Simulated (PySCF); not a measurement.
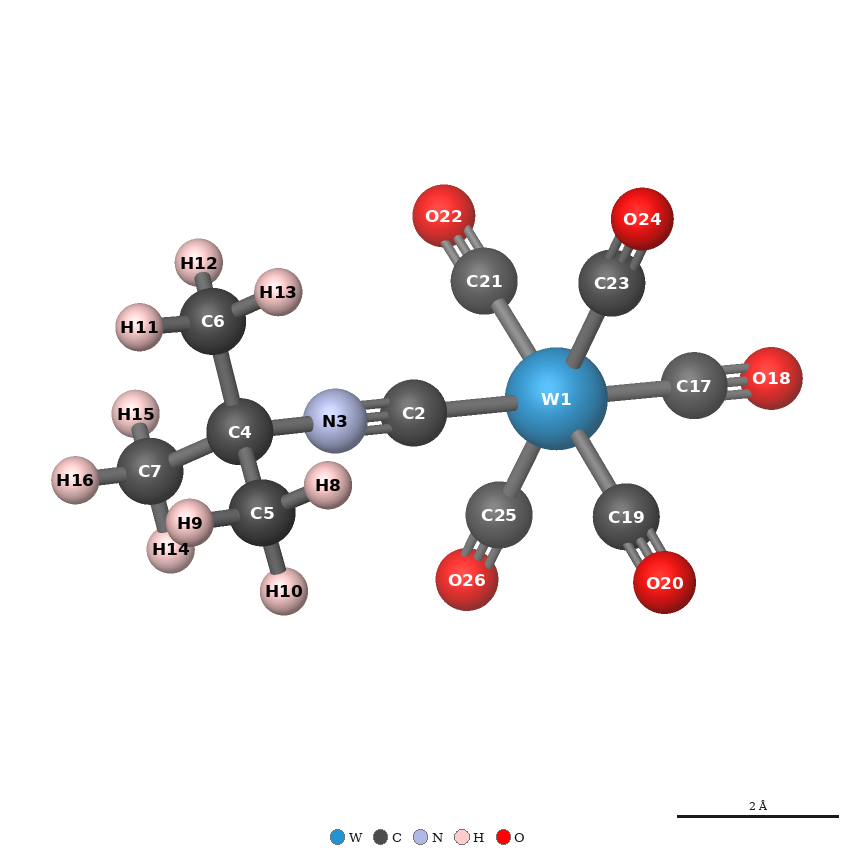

Numbered structure. Charge 0, singlet. The geometry was computed by an optimisation with PBE0-D3(BJ)/def2-SVP. No frequency run is at hand to confirm it as a minimum.

Give these bond angles: W1–C23–O24, C2–W1–C19, C2–W1–C21, C2–W1–C25, N3–C4–C5, C4–C5–H10, C4–C6–H12, C4–C6–H13, C17–W1–C23, C19–W1–C21, C21–W1–C25, C23–W1–C25.

```json
{"angle": "W1–C23–O24", "degrees": "179.8"}
{"angle": "C2–W1–C19", "degrees": "89.4"}
{"angle": "C2–W1–C21", "degrees": "89.7"}
{"angle": "C2–W1–C25", "degrees": "89.5"}
{"angle": "N3–C4–C5", "degrees": "108.0"}
{"angle": "C4–C5–H10", "degrees": "110.8"}
{"angle": "C4–C6–H12", "degrees": "110.8"}
{"angle": "C4–C6–H13", "degrees": "110.7"}
{"angle": "C17–W1–C23", "degrees": "90.4"}
{"angle": "C19–W1–C21", "degrees": "179.1"}
{"angle": "C21–W1–C25", "degrees": "90.1"}
{"angle": "C23–W1–C25", "degrees": "179.1"}
```

Time and hardware: the PBE0-D3(BJ)/def2-SVP geometry optimisation behind this (26 atoms in its input) took 7.1 min on 2 threads of Intel Xeon 6975P-C, with a peak memory of 2.8 GiB. The host was shared, so the time is rough.
